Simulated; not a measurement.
# Layer-resolved density of states of Si/Be(0001)

The density of states of Si/Be(0001), projected onto the atoms of each layer (PBE, 8 × 8 k-points in the plane). Symbols along the top name the layers, the dashed line is the Fermi level. The brightest or darkest 1 % of values share one colour.

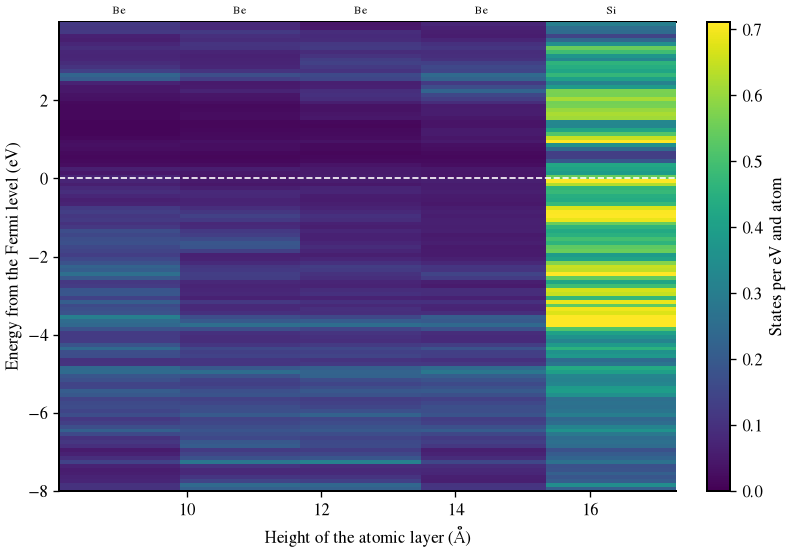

Within 1 eV of the Fermi level the Si layer at 16.3 Å has the most states, 0.47 per eV and atom, and the Be layers at 12.6 and 14.4 Å the fewest, 0.04. There is one Si atom to 9.1 Å² of surface. Si sits on the upper face alone, at bridge sites; whether it would rather sit elsewhere isn't told here. The lower face is bare.

Values given without a source come from calculations.

Run time: 3.1 min on 4 threads of Arm Neoverse V2, shared host (relaxation of atoms and DOS, PBE, Be8Si, 18 atoms, k-mesh 8×8×1, cutoff 420 eV).
